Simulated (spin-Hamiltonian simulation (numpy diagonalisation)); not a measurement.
# A carbon triplet: spin levels against field

Levels of a spin Hamiltonian for a carbon centre with spin 1 with the field along z. Spin S = 1; g = 2.0041, 2.0039 and 2.0035 along x, y and z; D = 1890 MHz.

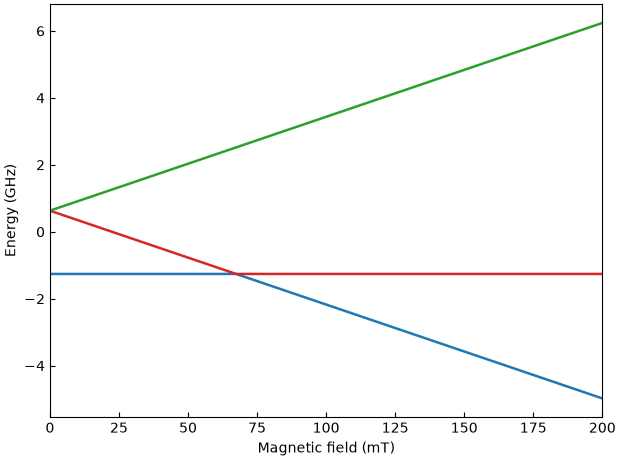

The diagram has 3 levels: 2S + 1 = 3 for the electron spin; the nucleus is left out. At zero field they fall into two groups, 1890 MHz apart. The splitting is the zero-field splitting of the electron spin. No allowed transition of 9.4 GHz occurs in this range of field. Levels 1 and 2, counted from below, cross at 67 mT.

Values given without a source come from calculations.
